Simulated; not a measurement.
Hf$_{31}$CoO$_{64}$: several calculations on one system

## 1. Relaxation

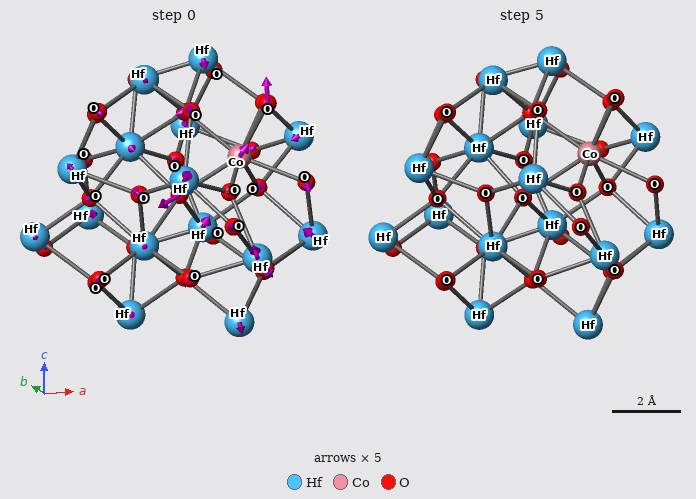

The structure of a defect cell of composition Hf31CoO64 (cell charge −2) before (left) and after (right) a relaxation, at one scale. The purple arrows give the displacements, 5 times their true length.

The picture is a ball-and-stick view of the atoms within 5.0 Å of the atom that moves most (axes of the cell of the calculation (origin shifted)), seen slightly off an axis.

Theory: DFT, PBEsol, PAW, plane waves. Set-up: plane-wave cutoff 420 eV; k-point mesh 1 × 1 × 1; mesh shifted by (0.25, 0.25, 0.25); collinear spin; atoms relaxed in a fixed cell; force threshold 0.03 eV/Å; at most 80 steps.

What changed between the two?

Answer. The atom that moves furthest is an O atom (0.16 Å along [−1 1 −1]). By element the largest moves are O 0.16 Å, Hf 0.12 Å, Co 0.10 Å. The lattice vectors keep their values. Near-neighbour distances that change, for instance: Co–O 2.221 → 2.478 Å, Hf–O 2.167 → 2.060 Å, Hf–O 2.236 → 2.134 Å, Hf–O 2.152 → 2.052 Å. Among the angles between lasting bonds that change: O–Co–O 162.2° → 169.9°, Hf–O–Hf 105.3° → 98.3°, O–Co–O 81.2° → 87.2°. After 5 geometry steps the energy has fallen by 2.179 eV per cell of the calculation. The largest force component goes from 2.6 to 0.022 eV/Å. Cost: 10 s on 1 × NVIDIA GB200 with 8 threads of Arm Neoverse-V2, peak memory 2.3 GiB.

Limits of the set-up: the cell is charged, on a uniform background, and energies carry no finite-size correction.

## 2. Relaxation

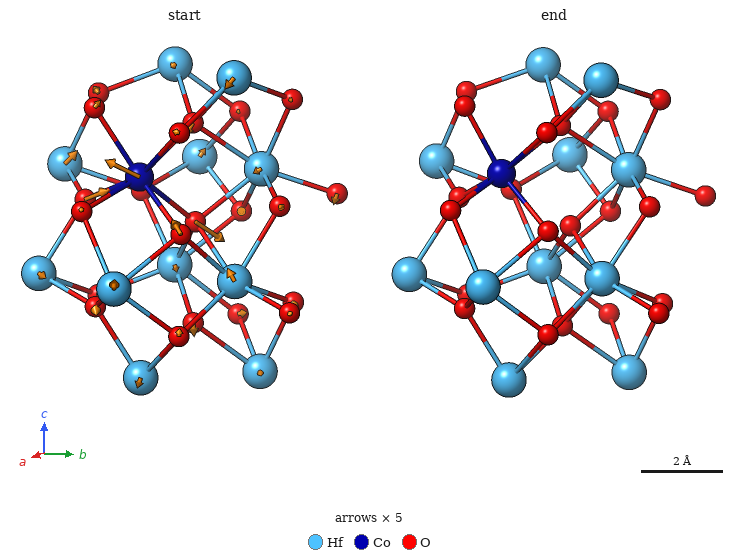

The structure of a defect cell of composition Hf$_{31}$CoO$_{64}$ before (left) and after (right) a relaxation, at one scale. The orange arrows give the displacements, 5 times their true length.

The picture is a ball-and-stick view of the atoms within 4.2 Å of the atom that moves most (axes of the cell of the calculation (origin shifted)), seen slightly off an axis.

Level of theory: DFT, PBEsol, PAW, plane waves. Settings: plane-wave cutoff 420 eV; k-point mesh 1 × 1 × 1; mesh shifted by (0.25, 0.25, 0.25); collinear spin; atoms relaxed in a fixed cell; force threshold 0.03 eV/Å; at most 80 steps.

**What changed between the two?**

The largest moves, 0.21 Å, are those of Co and O atoms. By element the largest moves are O 0.21 Å, Co 0.21 Å, Hf 0.10 Å. The cell doesn't change. Among the contacts that change: Co–O 2.221 → 2.626 Å, Co–O 2.006 → 1.831 Å, Co–O 2.090 → 1.932 Å, Co–O 2.121 → 1.993 Å. Bond angles that change, for instance: O–Co–O 161.7° → 171.4°, O–Co–O 81.2° → 89.4°, O–Co–O 111.6° → 103.8°. The energy falls by 1.189 eV per cell of the calculation in 10 geometry steps. Largest force component: 1.5 eV/Å at the start, 0.011 eV/Å at the end. The run took 17 s on 1 × NVIDIA GB200 with 8 threads of Arm Neoverse-V2, peak memory 2.3 GiB.

## 3. Defect

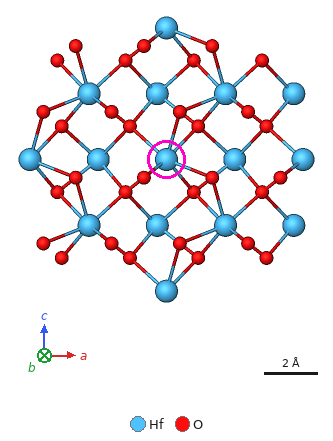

Perfect HfO₂. Style: ball-and-stick. Shown: the atoms within 6.0 Å of one point, in a slice 5.0 Å thick across the line of sight, along the b axis.

These are results of DFT, PBEsol, PAW, plane waves, not measurements. Set-up: plane-wave cutoff 420 eV; k-point mesh 1 × 1 × 1; mesh shifted by (0.25, 0.25, 0.25); no spin polarisation. Fermi-Dirac smearing of 0.01 eV. A uniform background neutralises the charged cell. The axes drawn are those of the host's conventional cell.

A hafnium atom is replaced by cobalt at the ringed place, in charge state −1. The supercell has 96 sites, and the atoms are relaxed at the host's cell.

Predict the relaxed surroundings of the defect.

Answer. In the host the Hf atom has 7 O at 2.03 to 2.23 Å; the Co atom ends with 6 O at 1.87 to 2.20 Å. Of the host's atoms, an oxygen atom moves furthest from its site, by 0.30 Å. The Co atom itself moves 0.37 Å from where it was put.

The relaxed defect, seen from the same direction:

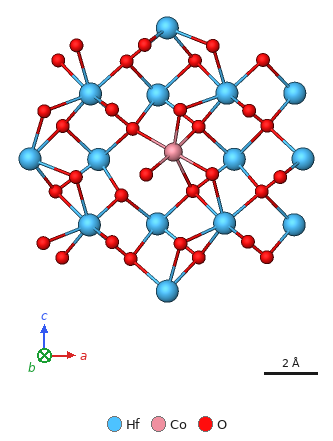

Limits of the set-up: an element that often carries a moment was run without spin polarisation; the cell is charged, on a uniform background, and energies carry no finite-size correction.

## 4. Defect

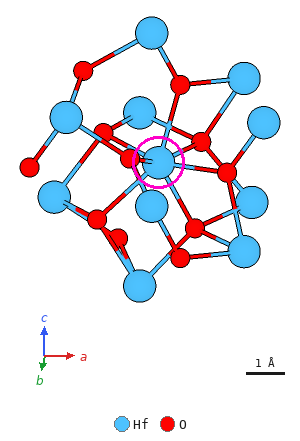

Perfect HfO$_{2}$. Style: ball-and-stick. Shown: the atoms within 3.8 Å of one point, from a free direction.

These are results of an electronic-structure code, DFT, PBEsol, PAW, plane waves, not measurements. Set-up: plane-wave cutoff 420 eV; k-point mesh 1 × 1 × 1; mesh shifted by (0.25, 0.25, 0.25); collinear spin. Fermi-Dirac smearing of 0.01 eV. A uniform background neutralises the charged cell. The axes drawn are those of the host's conventional cell.

A hafnium atom is replaced by cobalt at the ringed place, in charge state −2. The supercell has 96 sites, and the atoms are relaxed at the host's cell.

Question: Predict the relaxed surroundings of the defect.

Answer: In the host the Hf atom has 7 O at 2.03 to 2.23 Å; the Co atom ends with 6 O at 2.05 to 2.24 Å. Of the host's atoms, an oxygen atom moves furthest from its site, by 0.15 Å. The Co atom itself moves 0.12 Å from where it was put. The cell's net moment is 3.00 μB.

The relaxed defect, seen from the same direction:

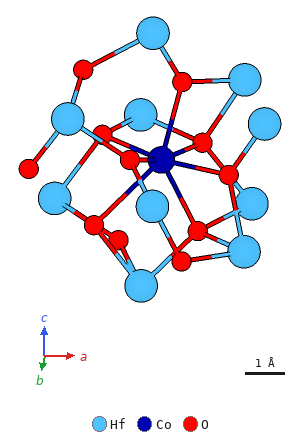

Limits of the set-up: the cell is charged, on a uniform background, and energies carry no finite-size correction.
